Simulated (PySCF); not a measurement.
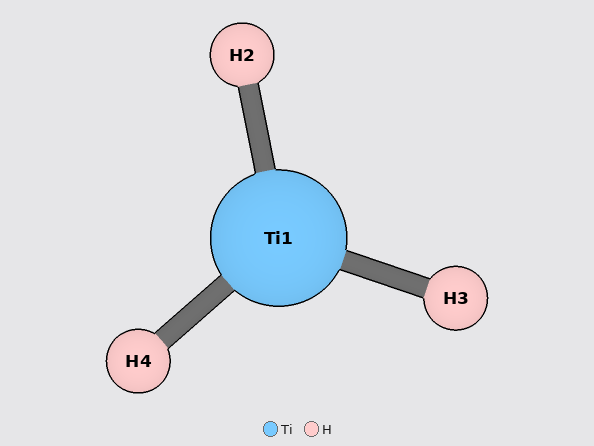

Charge 0, doublet. The computed structure is the end point of a PBE0-D3(BJ)/def2-SVP optimisation. No frequency run is at hand to confirm it as a minimum. Other spin states may lie lower. Level of theory: UKS PBE, def2-TZVP-core on Ti, pcH-1 on H, non-relativistic (PySCF 2.14.0). The run may have ended in an electronic state that isn't the lowest. Fermi-contact and spin-dipolar terms alone, no spin-orbit part.

### Which nucleus has the largest dipolar (anisotropic) hyperfine coupling?

1H at H2, H3, H4: principal values −14.2, −9.8, 24.0 MHz.

List the isotropic and dipolar parts for the most strongly coupled nuclei, one of each equivalent set.

| atom | isotope | a_iso (MHz) | dipolar part (MHz) |
| --- | --- | --- | --- |
| H2 | 1H | −60.4 | −14.2, −9.8, 24.0 |
| Ti1 | 47Ti | −112.1 | −17.7, 8.9, 8.9 |

Cost: the PySCF run behind this (4 atoms in its input) needed 12 s (wall time) on one thread (processor not recorded).
